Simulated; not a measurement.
# BeSe seen along its three axes

BeSe, hexagonal, space group P6₃mc (No. 186), with a = 3.616 Å and c = 5.962 Å. Cell and atoms were relaxed with PBEsol.

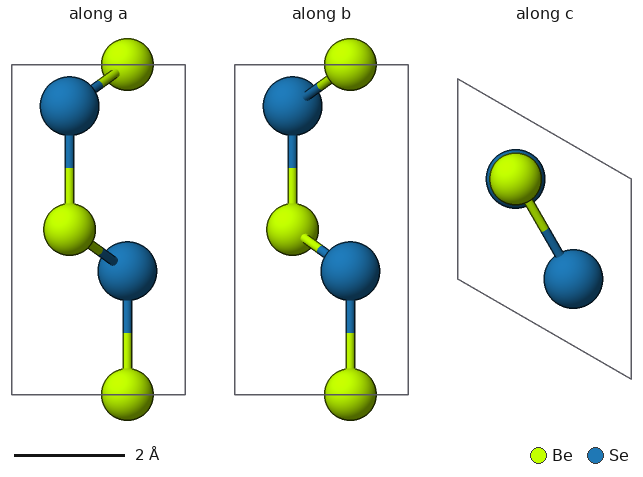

Down c the outline of the cell is a rhombus with angles of 60° and 120°, 3.62 Å on a side. The other two views show the cell's height c = 5.96 Å.

Atoms that lie behind one another merge in such a view: the 5 balls drawn show at 5 places down a, 5 places down b and 2 places down c.

The structure was constructed for the calculation and doesn't come from an experiment.

Cost of the run (cell relaxation, PBEsol, BeSe, 4 atoms, k-mesh 6×6×4, cutoff 420 eV): 4.3 s of wall time on 4 threads of Arm Neoverse V2, shared host.
